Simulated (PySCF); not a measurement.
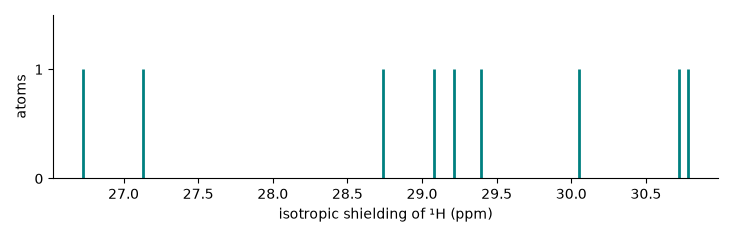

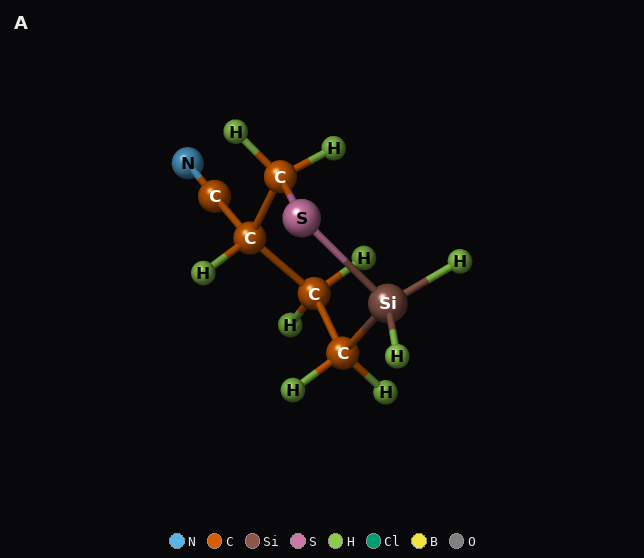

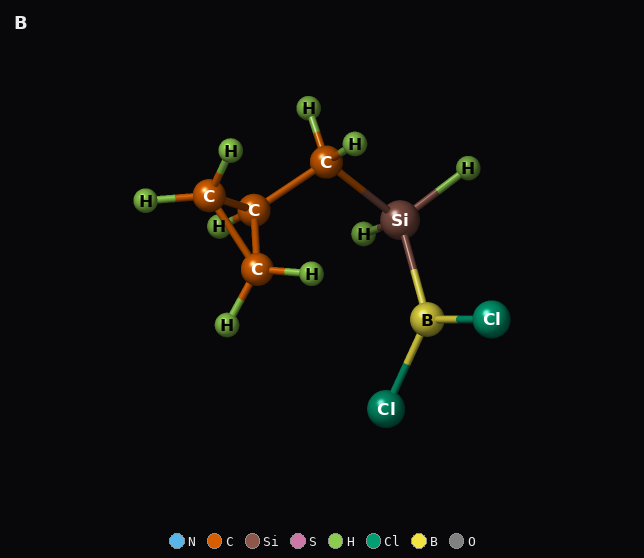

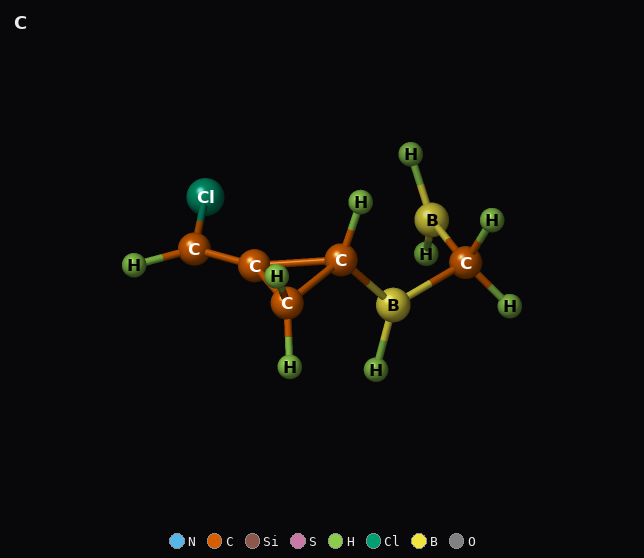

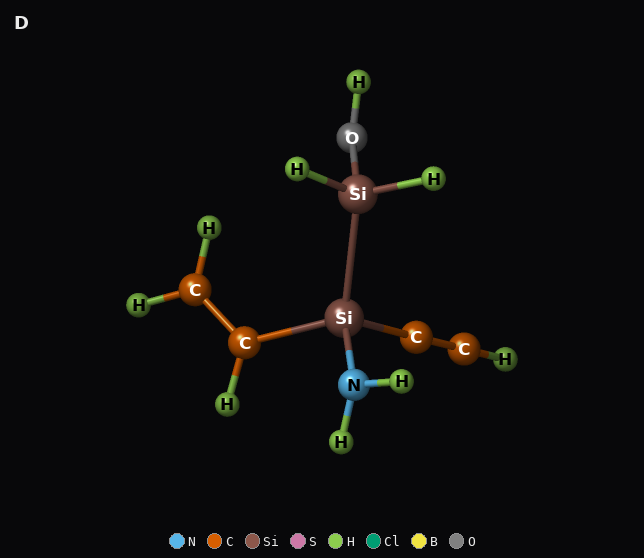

The sticks are computed shieldings of one of the molecules, for one fixed geometry (GFN2-xTB) with near-equal lines merged to their mean. Low shielding means a high chemical shift. Method: GIAO PBE0/pcSseg-1 NMR shielding, non-relativistic, gas phase (PySCF 2.14.0).

### Match the spectrum to a structure.

A, `N#C[C@H]1CC[SiH2]SC1`. Its 9 H atoms give lines at 26.73, 27.13, 28.74, 29.08, 29.21, 29.40, 30.05, 30.72, 30.78 ppm.

The geometry is semi-empirical. Around B, Si such bond lengths and angles can be off by a tenth of an ångström or more and by several degrees, and values that hang on the shape move with them.

Cost: 4 timed runs behind this (PBE0/pcSseg-1 NMR shielding; inputs of 17 atoms) took 64 s to 2.1 min of wall time each, on one thread of Intel Xeon at 2.5 GHz or Intel Xeon at 2.7 GHz. The hosts were shared, so the times are rough.
